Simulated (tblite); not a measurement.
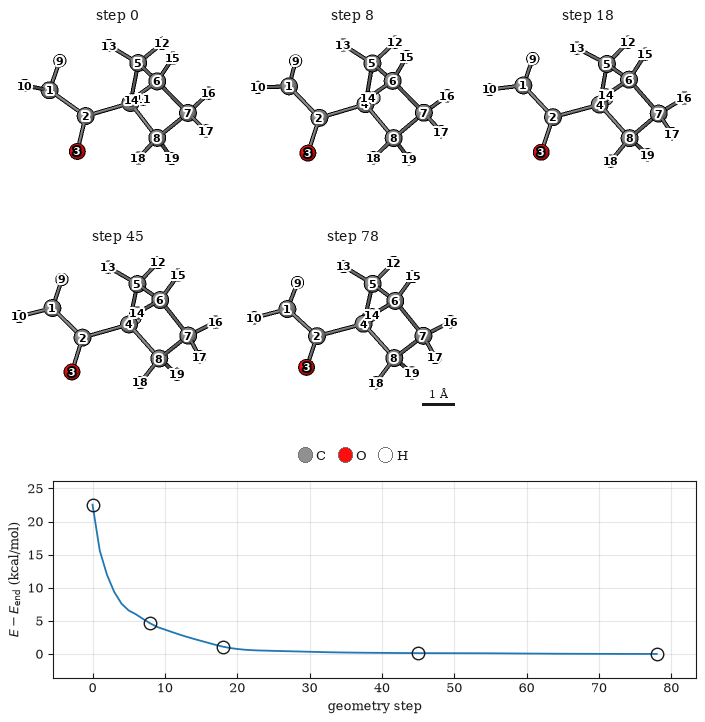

Frames of a relaxation of C7H11O (multiplicity 2), marked on the history of the run. Style: ball-and-stick. Shown at a tilt.

Level of theory: GFN2-xTB geometry optimisation, gas phase (tblite 0.8.0). 

Question: Describe the path.

Answer: After 78 geometry steps the energy has fallen by 22.5 kcal/mol. H10 moves most after the best rigid fit: 0.79 Å. By element the largest moves are H 0.79 Å, O 0.52 Å, C 0.26 Å. Some distances before and after: C1–C2 1.482 → 1.416 Å, C2–C4 1.471 → 1.532 Å, C7–C8 1.492 → 1.530 Å, C1–H9 1.111 → 1.075 Å. Among the angles between lasting bonds that change: C1–C2–C4 126.0° → 114.7°, C2–C1–H9 112.9° → 121.4°, H14–C6–H15 115.6° → 108.8°. From step 0 to 8: C1 moves most (0.25 Å), energy −17.9 kcal/mol. From step 8 to 18: H10 moves most (0.28 Å), energy −3.50 kcal/mol. From step 18 to 45: H10 moves most (0.28 Å), energy −0.98 kcal/mol. From step 45 to 78: O3 moves most (0.29 Å), energy −0.12 kcal/mol.

```json
{"step": "0", "E − E(0), kcal/mol": "0.00"}
{"step": "1", "E − E(0), kcal/mol": "-6.94"}
{"step": "2", "E − E(0), kcal/mol": "-10.60"}
{"step": "3", "E − E(0), kcal/mol": "-13.18"}
{"step": "4", "E − E(0), kcal/mol": "-14.95"}
{"step": "5", "E − E(0), kcal/mol": "-15.98"}
{"step": "6", "E − E(0), kcal/mol": "-16.56"}
{"step": "7", "E − E(0), kcal/mol": "-17.27"}
{"step": "8", "E − E(0), kcal/mol": "-17.95"}
{"step": "9", "E − E(0), kcal/mol": "-18.50"}
{"step": "10", "E − E(0), kcal/mol": "-18.87"}
{"step": "14", "E − E(0), kcal/mol": "-20.27"}
{"step": "17", "E − E(0), kcal/mol": "-21.17"}
{"step": "21", "E − E(0), kcal/mol": "-21.91"}
{"step": "24", "E − E(0), kcal/mol": "-22.05"}
{"step": "28", "E − E(0), kcal/mol": "-22.16"}
{"step": "31", "E − E(0), kcal/mol": "-22.25"}
{"step": "35", "E − E(0), kcal/mol": "-22.33"}
{"step": "39", "E − E(0), kcal/mol": "-22.38"}
{"step": "42", "E − E(0), kcal/mol": "-22.40"}
{"step": "46", "E − E(0), kcal/mol": "-22.43"}
{"step": "49", "E − E(0), kcal/mol": "-22.43"}
{"step": "53", "E − E(0), kcal/mol": "-22.44"}
{"step": "57", "E − E(0), kcal/mol": "-22.46"}
{"step": "60", "E − E(0), kcal/mol": "-22.49"}
{"step": "64", "E − E(0), kcal/mol": "-22.51"}
{"step": "67", "E − E(0), kcal/mol": "-22.52"}
{"step": "71", "E − E(0), kcal/mol": "-22.54"}
{"step": "74", "E − E(0), kcal/mol": "-22.54"}
{"step": "78", "E − E(0), kcal/mol": "-22.55"}
```

The GFN2-xTB geometry optimisation behind this (19 atoms in its input) took 0.77 s of wall time on one thread of Arm Neoverse N1, with a peak memory of 0.18 GiB. The host was shared, so the time is rough.
